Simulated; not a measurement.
**Run report: SiH$_{3}$F, molecular dynamics (part 1 of 3)**

SiH$_{3}$F, computed with RKS B3LYP/def2-TZVP.

It belongs to a series of runs on one base structure; here: dynamics from the start. Figures and captions count atoms from 1; the log counts them from 0 in places.

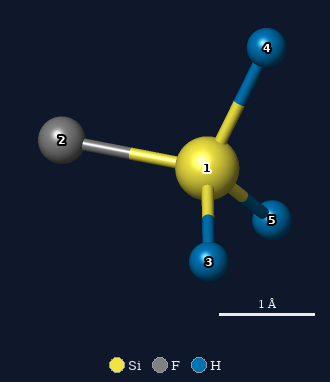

*The structure as given in the input (ball-and-stick view, seen at a tilt; atoms are numbered from 1 in the order of the input).*

The input:
```yaml
crystal:
  periodic: [false, false, false]
  atoms:
    - { symbol: Si, position_ang: [0.000281, 0.0, -0.016911] }
    - { symbol: F, position_ang: [9.7e-05, 0.0, 1.5893] }
    - { symbol: H, position_ang: [1.40307, 0.0, -0.480171] }
    - { symbol: H, position_ang: [-0.701024, 1.214816, -0.480409] }
    - { symbol: H, position_ang: [-0.701024, -1.214816, -0.480409] }
basis:
  gaussian: { orbitals: def2-TZVP }
hamiltonian:
  xc: b3lyp
md:
  timestep: 1.0
  n_steps: 150
  ensemble: nvt_nose_hoover
  temperature: 300.0
  initial_velocities: maxwell_boltzmann
  seed: 181512
  nose_hoover: { tau: 20.0, chain_length: 5 }
```

Run on 1 thread of Arm Neoverse V2, 24 GiB of memory available, shared host.

Launched with:
```bash
dft run input.yaml --threads 1 --pin off --max-ram 2048MiB --backend cpu --events-out ev --progress --plain --runs-dir out
```

Log:
```
Engine: dft, aarch64-unknown-linux-gnu
Functional definition: B3LYP
  parameter a0 = 0.2
  parameter ax = 0.72
  parameter ac = 0.81
  exchange = (1 - a0 - ax)*slater_x + ax*b88_x + a0*exact_x
  correlation = (1 - ac)*vwn_rpa_c + ac*lyp_c
549 factors; their error is unknown
mean field evaluation 1: about -10645.4333 eV, gradient 3.3e1 eV
mean field evaluation 2: about -10642.9768 eV, gradient 5.5e1 eV
mean field evaluation 4: about -10646.9618 eV, gradient 5.8e-1 eV
mean field evaluation 8: about -10646.9958 eV, gradient 8.2e-2 eV
mean field -10646.99580043 eV, -391.2698788727 hartree, gradient 2.9e-5 eV, S^2 0.000000; 0 other end points of the search recorded, 0 dependent functions left out
the calculation of the forces begins
reference -10646.99600056 eV, -391.2698862275 hartree; 13, 13 occupied and 73, 73 virtual orbitals, 549 factors
md step     0: t =     0.00 fs  T =   300.0 K  F+E_penalty+E_count = -10646.99580043 eV  E_kin = 0.116334 eV  conserved = -10646.87946643 eV  (23 SCF iters)
these checks for a lower state are left out or cut short: starts, cluster_reference, orbital_swaps, neighbouring_geometries, increment
549 factors; their error is unknown
mean field evaluation 16: about -10646.9473 eV, gradient 1.1e0 eV
mean field -10646.98330722 eV, -391.2694197560 hartree, gradient 1.7e-5 eV, S^2 0.000000; 0 other end points of the search recorded, 0 dependent functions left out
the calculation of the forces begins
reference -10646.98350656 eV, -391.2694270816 hartree; 13, 13 occupied and 73, 73 virtual orbitals, 549 factors
md step     1: t =     1.00 fs  T =   268.8 K  F+E_penalty+E_count = -10646.98330722 eV  E_kin = 0.104244 eV  conserved = -10646.87906994 eV  (24 SCF iters)
[... from here on the SCF iterations and repeated set-up lines of each step are left out, up to the last step ...]
md step     2: t =     2.00 fs  T =   194.1 K  F+E_penalty+E_count = -10646.95300200 eV  E_kin = 0.075265 eV  conserved = -10646.87779986 eV  (25 SCF iters)
md step     3: t =     3.00 fs  T =   123.7 K  F+E_penalty+E_count = -10646.92437714 eV  E_kin = 0.047965 eV  conserved = -10646.87661817 eV  (24 SCF iters)
md step     4: t =     4.00 fs  T =   100.6 K  F+E_penalty+E_count = -10646.91513736 eV  E_kin = 0.039001 eV  conserved = -10646.87656935 eV  (25 SCF iters)
md step     5: t =     5.00 fs  T =   127.1 K  F+E_penalty+E_count = -10646.92611628 eV  E_kin = 0.049303 eV  conserved = -10646.87762941 eV  (24 SCF iters)
md step     6: t =     6.00 fs  T =   165.6 K  F+E_penalty+E_count = -10646.94149216 eV  E_kin = 0.064223 eV  conserved = -10646.87874848 eV  (24 SCF iters)
md step     7: t =     7.00 fs  T =   173.3 K  F+E_penalty+E_count = -10646.94380499 eV  E_kin = 0.067195 eV  conserved = -10646.87901532 eV  (24 SCF iters)
md step     8: t =     8.00 fs  T =   136.2 K  F+E_penalty+E_count = -10646.92777801 eV  E_kin = 0.052801 eV  conserved = -10646.87837007 eV  (24 SCF iters)
md step     9: t =     9.00 fs  T =    74.7 K  F+E_penalty+E_count = -10646.90210985 eV  E_kin = 0.028950 eV  conserved = -10646.87734768 eV  (24 SCF iters)
md step    10: t =    10.00 fs  T =    25.9 K  F+E_penalty+E_count = -10646.88194120 eV  E_kin = 0.010039 eV  conserved = -10646.87654564 eV  (25 SCF iters)
md step    11: t =    11.00 fs  T =    21.2 K  F+E_penalty+E_count = -10646.87965502 eV  E_kin = 0.008221 eV  conserved = -10646.87634104 eV  (19 SCF iters)
md step    12: t =    12.00 fs  T =    70.6 K  F+E_penalty+E_count = -10646.89868261 eV  E_kin = 0.027374 eV  conserved = -10646.87683458 eV  (25 SCF iters)
md step    13: t =    13.00 fs  T =   157.2 K  F+E_penalty+E_count = -10646.93155874 eV  E_kin = 0.060970 eV  conserved = -10646.87784520 eV  (24 SCF iters)
md step    14: t =    14.00 fs  T =   242.9 K  F+E_penalty+E_count = -10646.96252270 eV  E_kin = 0.094176 eV  conserved = -10646.87889118 eV  (24 SCF iters)
md step    15: t =    15.00 fs  T =   285.8 K  F+E_penalty+E_count = -10646.97499919 eV  E_kin = 0.110821 eV  conserved = -10646.87927698 eV  (24 SCF iters)
md step    16: t =    16.00 fs  T =   267.9 K  F+E_penalty+E_count = -10646.96239097 eV  E_kin = 0.103905 eV  conserved = -10646.87850841 eV  (24 SCF iters)
md step    17: t =    17.00 fs  T =   214.2 K  F+E_penalty+E_count = -10646.93554200 eV  E_kin = 0.083051 eV  conserved = -10646.87695213 eV  (24 SCF iters)
md step    18: t =    18.00 fs  T =   179.3 K  F+E_penalty+E_count = -10646.91717019 eV  E_kin = 0.069521 eV  conserved = -10646.87591199 eV  (24 SCF iters)
md step    19: t =    19.00 fs  T =   202.4 K  F+E_penalty+E_count = -10646.92274569 eV  E_kin = 0.078497 eV  conserved = -10646.87640929 eV  (23 SCF iters)
md step    20: t =    20.00 fs  T =   269.4 K  F+E_penalty+E_count = -10646.94519697 eV  E_kin = 0.104459 eV  conserved = -10646.87792830 eV  (24 SCF iters)
md step    21: t =    21.00 fs  T =   324.4 K  F+E_penalty+E_count = -10646.96113158 eV  E_kin = 0.125784 eV  conserved = -10646.87900412 eV  (24 SCF iters)
md step    22: t =    22.00 fs  T =   318.8 K  F+E_penalty+E_count = -10646.95173690 eV  E_kin = 0.123634 eV  conserved = -10646.87879328 eV  (24 SCF iters)
md step    23: t =    23.00 fs  T =   247.6 K  F+E_penalty+E_count = -10646.91669678 eV  E_kin = 0.096016 eV  conserved = -10646.87757552 eV  (24 SCF iters)
md step    24: t =    24.00 fs  T =   147.3 K  F+E_penalty+E_count = -10646.87197954 eV  E_kin = 0.057119 eV  conserved = -10646.87614816 eV  (24 SCF iters)
md step    25: t =    25.00 fs  T =    70.0 K  F+E_penalty+E_count = -10646.83855763 eV  E_kin = 0.027152 eV  conserved = -10646.87519732 eV  (24 SCF iters)
md step    26: t =    26.00 fs  T =    55.9 K  F+E_penalty+E_count = -10646.83144823 eV  E_kin = 0.021674 eV  conserved = -10646.87508753 eV  (24 SCF iters)
md step    27: t =    27.00 fs  T =   115.3 K  F+E_penalty+E_count = -10646.85311046 eV  E_kin = 0.044699 eV  conserved = -10646.87587388 eV  (25 SCF iters)
md step    28: t =    28.00 fs  T =   222.2 K  F+E_penalty+E_count = -10646.89168778 eV  E_kin = 0.086158 eV  conserved = -10646.87728616 eV  (24 SCF iters)
md step    29: t =    29.00 fs  T =   321.6 K  F+E_penalty+E_count = -10646.92478495 eV  E_kin = 0.124693 eV  conserved = -10646.87863571 eV  (24 SCF iters)
md step    30: t =    30.00 fs  T =   356.1 K  F+E_penalty+E_count = -10646.93039742 eV  E_kin = 0.138082 eV  conserved = -10646.87888825 eV  (24 SCF iters)
md step    31: t =    31.00 fs  T =   309.2 K  F+E_penalty+E_count = -10646.90334123 eV  E_kin = 0.119883 eV  conserved = -10646.87736065 eV  (25 SCF iters)
md step    32: t =    32.00 fs  T =   232.4 K  F+E_penalty+E_count = -10646.86559509 eV  E_kin = 0.090123 eV  conserved = -10646.87490877 eV  (24 SCF iters)
md step    33: t =    33.00 fs  T =   213.9 K  F+E_penalty+E_count = -10646.85312187 eV  E_kin = 0.082957 eV  conserved = -10646.87385129 eV  (24 SCF iters)
md step    34: t =    34.00 fs  T =   295.4 K  F+E_penalty+E_count = -10646.88179024 eV  E_kin = 0.114537 eV  conserved = -10646.87541917 eV  (25 SCF iters)
md step    35: t =    35.00 fs  T =   424.1 K  F+E_penalty+E_count = -10646.92862450 eV  E_kin = 0.164448 eV  conserved = -10646.87799511 eV  (24 SCF iters)
md step    36: t =    36.00 fs  T =   500.9 K  F+E_penalty+E_count = -10646.95344200 eV  E_kin = 0.194231 eV  conserved = -10646.87917046 eV  (24 SCF iters)
md step    37: t =    37.00 fs  T =   467.9 K  F+E_penalty+E_count = -10646.93460353 eV  E_kin = 0.181424 eV  conserved = -10646.87829435 eV  (24 SCF iters)
md step    38: t =    38.00 fs  T =   345.3 K  F+E_penalty+E_count = -10646.88169679 eV  E_kin = 0.133916 eV  conserved = -10646.87632813 eV  (24 SCF iters)
md step    39: t =    39.00 fs  T =   203.9 K  F+E_penalty+E_count = -10646.82303454 eV  E_kin = 0.079051 eV  conserved = -10646.87448719 eV  (22 SCF iters)
md step    40: t =    40.00 fs  T =   115.7 K  F+E_penalty+E_count = -10646.78680820 eV  E_kin = 0.044858 eV  conserved = -10646.87352970 eV  (25 SCF iters)
md step    41: t =    41.00 fs  T =   120.9 K  F+E_penalty+E_count = -10646.78821442 eV  E_kin = 0.046873 eV  conserved = -10646.87374280 eV  (24 SCF iters)
md step    42: t =    42.00 fs  T =   213.2 K  F+E_penalty+E_count = -10646.82414032 eV  E_kin = 0.082669 eV  conserved = -10646.87506345 eV  (25 SCF iters)
md step    43: t =    43.00 fs  T =   341.6 K  F+E_penalty+E_count = -10646.87400582 eV  E_kin = 0.132448 eV  conserved = -10646.87702935 eV  (24 SCF iters)
md step    44: t =    44.00 fs  T =   429.8 K  F+E_penalty+E_count = -10646.90756551 eV  E_kin = 0.166659 eV  conserved = -10646.87862095 eV  (24 SCF iters)
md step    45: t =    45.00 fs  T =   419.5 K  F+E_penalty+E_count = -10646.90150568 eV  E_kin = 0.162674 eV  conserved = -10646.87847244 eV  (24 SCF iters)
md step    46: t =    46.00 fs  T =   322.0 K  F+E_penalty+E_count = -10646.86000244 eV  E_kin = 0.124859 eV  conserved = -10646.87606915 eV  (24 SCF iters)
md step    47: t =    47.00 fs  T =   229.2 K  F+E_penalty+E_count = -10646.82034306 eV  E_kin = 0.088878 eV  conserved = -10646.87322009 eV  (25 SCF iters)
md step    48: t =    48.00 fs  T =   243.0 K  F+E_penalty+E_count = -10646.82470020 eV  E_kin = 0.094249 eV  conserved = -10646.87294320 eV  (24 SCF iters)
md step    49: t =    49.00 fs  T =   373.5 K  F+E_penalty+E_count = -10646.87707251 eV  E_kin = 0.144854 eV  conserved = -10646.87567932 eV  (25 SCF iters)
md step    50: t =    50.00 fs  T =   523.2 K  F+E_penalty+E_count = -10646.93694982 eV  E_kin = 0.202892 eV  conserved = -10646.87860604 eV  (24 SCF iters)
md step    51: t =    51.00 fs  T =   579.6 K  F+E_penalty+E_count = -10646.95899370 eV  E_kin = 0.224771 eV  conserved = -10646.87930604 eV  (25 SCF iters)
md step    52: t =    52.00 fs  T =   507.1 K  F+E_penalty+E_count = -10646.92979405 eV  E_kin = 0.196644 eV  conserved = -10646.87785640 eV  (24 SCF iters)
md step    53: t =    53.00 fs  T =   355.1 K  F+E_penalty+E_count = -10646.86946611 eV  E_kin = 0.137702 eV  conserved = -10646.87565430 eV  (25 SCF iters)
md step    54: t =    54.00 fs  T =   208.2 K  F+E_penalty+E_count = -10646.81136607 eV  E_kin = 0.080718 eV  conserved = -10646.87391824 eV  (24 SCF iters)
md step    55: t =    55.00 fs  T =   134.8 K  F+E_penalty+E_count = -10646.78254421 eV  E_kin = 0.052274 eV  conserved = -10646.87326156 eV  (24 SCF iters)
md step    56: t =    56.00 fs  T =   160.9 K  F+E_penalty+E_count = -10646.79331502 eV  E_kin = 0.062386 eV  conserved = -10646.87384302 eV  (25 SCF iters)
md step    57: t =    57.00 fs  T =   263.1 K  F+E_penalty+E_count = -10646.83451140 eV  E_kin = 0.102007 eV  conserved = -10646.87548743 eV  (24 SCF iters)
md step    58: t =    58.00 fs  T =   377.0 K  F+E_penalty+E_count = -10646.88064856 eV  E_kin = 0.146210 eV  conserved = -10646.87758205 eV  (22 SCF iters)
md step    59: t =    59.00 fs  T =   424.5 K  F+E_penalty+E_count = -10646.90040051 eV  E_kin = 0.164630 eV  conserved = -10646.87893195 eV  (24 SCF iters)
md step    60: t =    60.00 fs  T =   362.1 K  F+E_penalty+E_count = -10646.87567350 eV  E_kin = 0.140417 eV  conserved = -10646.87816587 eV  (25 SCF iters)
md step    61: t =    61.00 fs  T =   228.8 K  F+E_penalty+E_count = -10646.82131166 eV  E_kin = 0.088725 eV  conserved = -10646.87520469 eV  (25 SCF iters)
md step    62: t =    62.00 fs  T =   137.7 K  F+E_penalty+E_count = -10646.78338848 eV  E_kin = 0.053403 eV  conserved = -10646.87249579 eV  (25 SCF iters)
md step    63: t =    63.00 fs  T =   184.6 K  F+E_penalty+E_count = -10646.80198474 eV  E_kin = 0.071571 eV  conserved = -10646.87299400 eV  (25 SCF iters)
md step    64: t =    64.00 fs  T =   351.3 K  F+E_penalty+E_count = -10646.86965897 eV  E_kin = 0.136229 eV  conserved = -10646.87629275 eV  (24 SCF iters)
md step    65: t =    65.00 fs  T =   518.9 K  F+E_penalty+E_count = -10646.93719490 eV  E_kin = 0.201213 eV  conserved = -10646.87912947 eV  (24 SCF iters)
md step    66: t =    66.00 fs  T =   576.2 K  F+E_penalty+E_count = -10646.96006547 eV  E_kin = 0.223421 eV  conserved = -10646.87943546 eV  (24 SCF iters)
md step    67: t =    67.00 fs  T =   502.0 K  F+E_penalty+E_count = -10646.93082236 eV  E_kin = 0.194676 eV  conserved = -10646.87770963 eV  (24 SCF iters)
md step    68: t =    68.00 fs  T =   358.1 K  F+E_penalty+E_count = -10646.87427165 eV  E_kin = 0.138863 eV  conserved = -10646.87546146 eV  (24 SCF iters)
md step    69: t =    69.00 fs  T =   231.9 K  F+E_penalty+E_count = -10646.82490242 eV  E_kin = 0.089944 eV  conserved = -10646.87384922 eV  (24 SCF iters)
md step    70: t =    70.00 fs  T =   187.5 K  F+E_penalty+E_count = -10646.80797776 eV  E_kin = 0.072701 eV  conserved = -10646.87341511 eV  (25 SCF iters)
md step    71: t =    71.00 fs  T =   241.1 K  F+E_penalty+E_count = -10646.83025099 eV  E_kin = 0.093495 eV  conserved = -10646.87426780 eV  (25 SCF iters)
md step    72: t =    72.00 fs  T =   357.9 K  F+E_penalty+E_count = -10646.87821680 eV  E_kin = 0.138778 eV  conserved = -10646.87616053 eV  (25 SCF iters)
md step    73: t =    73.00 fs  T =   463.7 K  F+E_penalty+E_count = -10646.92268477 eV  E_kin = 0.179805 eV  conserved = -10646.87834711 eV  (24 SCF iters)
md step    74: t =    74.00 fs  T =   478.7 K  F+E_penalty+E_count = -10646.93156166 eV  E_kin = 0.185632 eV  conserved = -10646.87948168 eV  (24 SCF iters)
md step    75: t =    75.00 fs  T =   371.8 K  F+E_penalty+E_count = -10646.89106700 eV  E_kin = 0.144194 eV  conserved = -10646.87823126 eV  (24 SCF iters)
md step    76: t =    76.00 fs  T =   203.4 K  F+E_penalty+E_count = -10646.82409974 eV  E_kin = 0.078884 eV  conserved = -10646.87493875 eV  (24 SCF iters)
md step    77: t =    77.00 fs  T =    98.4 K  F+E_penalty+E_count = -10646.78171704 eV  E_kin = 0.038155 eV  conserved = -10646.87248548 eV  (22 SCF iters)
md step    78: t =    78.00 fs  T =   141.7 K  F+E_penalty+E_count = -10646.80003536 eV  E_kin = 0.054948 eV  conserved = -10646.87351776 eV  (26 SCF iters)
md step    79: t =    79.00 fs  T =   295.1 K  F+E_penalty+E_count = -10646.86361574 eV  E_kin = 0.114428 eV  conserved = -10646.87690364 eV  (24 SCF iters)
md step    80: t =    80.00 fs  T =   435.4 K  F+E_penalty+E_count = -10646.92167641 eV  E_kin = 0.168826 eV  conserved = -10646.87932837 eV  (24 SCF iters)
md step    81: t =    81.00 fs  T =   467.1 K  F+E_penalty+E_count = -10646.93582804 eV  E_kin = 0.181135 eV  conserved = -10646.87924196 eV  (24 SCF iters)
md step    82: t =    82.00 fs  T =   386.4 K  F+E_penalty+E_count = -10646.90506472 eV  E_kin = 0.149857 eV  conserved = -10646.87745292 eV  (24 SCF iters)
md step    83: t =    83.00 fs  T =   259.4 K  F+E_penalty+E_count = -10646.85572179 eV  E_kin = 0.100572 eV  conserved = -10646.87541489 eV  (24 SCF iters)
md step    84: t =    84.00 fs  T =   165.3 K  F+E_penalty+E_count = -10646.81926794 eV  E_kin = 0.064104 eV  conserved = -10646.87411596 eV  (24 SCF iters)
md step    85: t =    85.00 fs  T =   155.0 K  F+E_penalty+E_count = -10646.81603443 eV  E_kin = 0.060115 eV  conserved = -10646.87397076 eV  (25 SCF iters)
md step    86: t =    86.00 fs  T =   232.7 K  F+E_penalty+E_count = -10646.84814871 eV  E_kin = 0.090229 eV  conserved = -10646.87500651 eV  (24 SCF iters)
md step    87: t =    87.00 fs  T =   355.9 K  F+E_penalty+E_count = -10646.89926959 eV  E_kin = 0.138026 eV  conserved = -10646.87690065 eV  (24 SCF iters)
md step    88: t =    88.00 fs  T =   451.4 K  F+E_penalty+E_count = -10646.94045280 eV  E_kin = 0.175055 eV  conserved = -10646.87884061 eV  (24 SCF iters)
md step    89: t =    89.00 fs  T =   450.5 K  F+E_penalty+E_count = -10646.94381090 eV  E_kin = 0.174694 eV  conserved = -10646.87953866 eV  (25 SCF iters)
md step    90: t =    90.00 fs  T =   339.4 K  F+E_penalty+E_count = -10646.90234346 eV  E_kin = 0.131614 eV  conserved = -10646.87799840 eV  (24 SCF iters)
md step    91: t =    91.00 fs  T =   187.8 K  F+E_penalty+E_count = -10646.84285454 eV  E_kin = 0.072824 eV  conserved = -10646.87499653 eV  (25 SCF iters)
md step    92: t =    92.00 fs  T =   108.1 K  F+E_penalty+E_count = -10646.81150375 eV  E_kin = 0.041920 eV  conserved = -10646.87326219 eV  (26 SCF iters)
```

Cost: the B3LYP/def2-TZVP dynamics run behind this (5 atoms in its input) needed 3.3 min (wall time) on one thread of Arm Neoverse V2. The machine was shared with other jobs. The program was a development build.
